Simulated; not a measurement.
# Calculations on SiNH$_{4}$Cl

Part 1: Relaxation

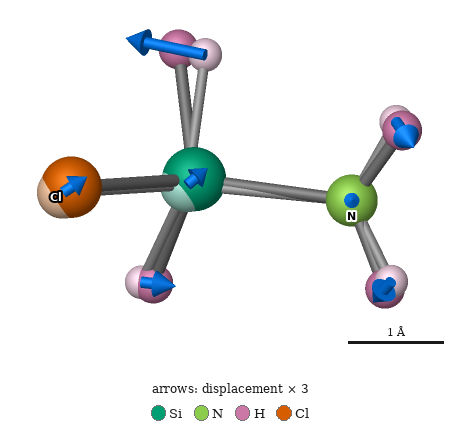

A relaxation of SiNH4Cl. The starting structure is drawn faded, the final one solid; blue arrows show the displacements, magnified 3 times. The two geometries are superimposed by the best rigid fit.

A ball-and-stick model, seen face on.

The run was meant to prepare an end point of a later path (reaction) calculation, from a guessed geometry; whether the relaxed structure still is that end point isn't judged here.

Theory: RKS LDA/6-31G* in the program. Settings: no spin polarisation; force threshold 0.03 eV/Å; at most 50 steps.

**Which element moves most?**

Hydrogen: up to 0.31 Å, against 0.10 Å for chlorine.

**What did the optimiser do to the structure, and how much energy did it gain?**

The atom that moves furthest after the best rigid fit is an H atom (0.31 Å). Largest moves by element: H 0.31 Å, Cl 0.10 Å, Si 0.10 Å, N 0.04 Å. Some distances before and after: N–Si 1.758 → 1.707 Å, H–Si 1.460 → 1.494 Å, Cl–Si 2.071 → 2.083 Å. Bond angles that change, for instance: N–Si–H 90.7° → 107.7°, H–Si–Cl 111.7° → 105.8°, H–Si–H 118.3° → 113.8°. Over 6 geometry steps the energy falls by 4.77 kcal/mol. Largest force component: 1.7 eV/Å at the start, 0.0031 eV/Å at the end. The run took 9.4 s on 1 thread of Arm Neoverse V1, on a shared host, peak memory 0.12 GiB.

Part 2: Relaxation

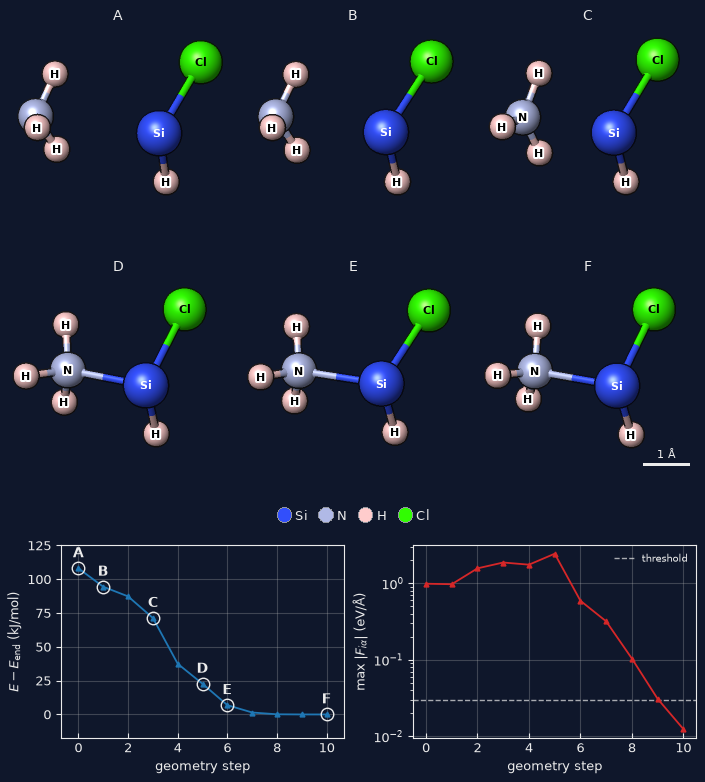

Frames of a relaxation of SiNH4Cl, marked on the history of the run. A ball-and-stick model, seen face on.

The run was meant to prepare an end point of a later path (reaction) calculation, from a guessed geometry; whether the relaxed structure still is that end point isn't judged here.

Computed with an electronic-structure code, RKS LDA/6-31G*. Settings: no spin polarisation; force threshold 0.03 eV/Å; at most 50 steps.

What happens along the run?

The atom that moves furthest after the best rigid fit is the N atom (0.69 Å). By element the largest moves are N 0.69 Å, Cl 0.40 Å, H 0.29 Å, Si 0.27 Å. Among the contacts that change: N–Si 3.000 → 2.054 Å, Cl–Si 2.105 → 2.178 Å, H–N 1.042 → 1.030 Å, H–Si 1.554 → 1.548 Å. New bonds form, among them: N–Si (3.00 → 2.05 Å). Among the angles between lasting bonds that change: H–N–H 110.8° → 108.1°. After 10 geometry steps the energy has fallen by 108.1 kJ/mol. The largest force component goes from 0.99 to 0.012 eV/Å. The run took 14 s on 1 thread of Arm Neoverse V1, on a shared host, peak memory 0.12 GiB. From step 0 to 1: the Si atom moves most (0.19 Å), energy −13.6 kJ/mol. From step 1 to 3: the N atom moves most (0.27 Å), energy −23.1 kJ/mol. From step 3 to 5: the N atom moves most (0.39 Å), energy −48.7 kJ/mol. From step 5 to 6: the Cl atom moves most (0.20 Å), energy −15.8 kJ/mol. From step 6 to 10: the Cl atom moves most (0.22 Å), energy −6.87 kJ/mol.

```tsv
step	E − E(0), kJ/mol	largest force component, eV/Å
0	0.00	0.9922
1	-13.62	0.9772
2	-20.76	1.5762
3	-36.75	1.8789
4	-70.64	1.7604
5	-85.44	2.4475
6	-101.23	0.5942
7	-106.66	0.3198
8	-107.98	0.1042
9	-108.09	0.0310
10	-108.10	0.0125
```

Limits of the set-up: the start holds two separate molecules, 2.6 Å apart at their closest, whose relative position is a soft coordinate and is computed without a dispersion correction.

Part 3: Path

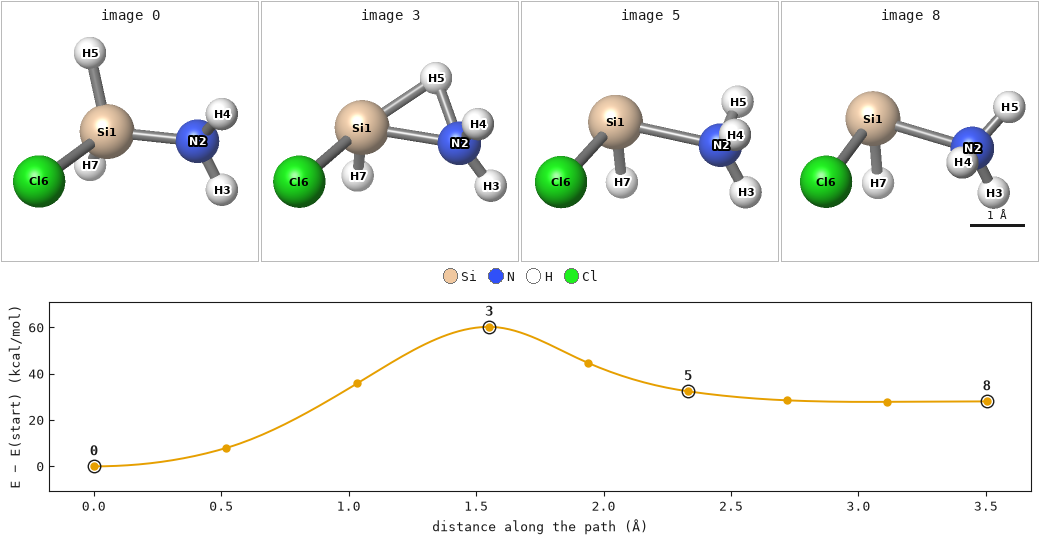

A search for the minimum-energy path of SiNH₄Cl by the nudged elastic band. Images are numbered from 0 (start) to 8 (end). The picture is a ball-and-stick view, seen at a tilt.

Computed with RKS LDA/6-31G* in the program. Set-up: 7 movable images; climbing image; force threshold 0.05 eV/Å; iteration limit 60; starting path through a guess of the saddle point.

> Describe the mechanism and the energy profile.

The energy climbs by 60.3 kcal/mol to image 3 and then falls by 32.2 kcal/mol, so the end point sits at +28.1 kcal/mol. A hydrogen atom shifts from one atom to another. Breaking: Si1–H5 (1.49 → 1.66 at the top → 2.63 Å). Forming: N2–H5 (2.59 → 1.39 at the top → 1.03 Å). The band converged in 14 iterations. The largest component of the band force went from 8.6 to 0.042 eV/Å. The climbing image converged on the top of the path. Its vibrational analysis gives one imaginary mode (1347i cm⁻¹), as a transition state must have.
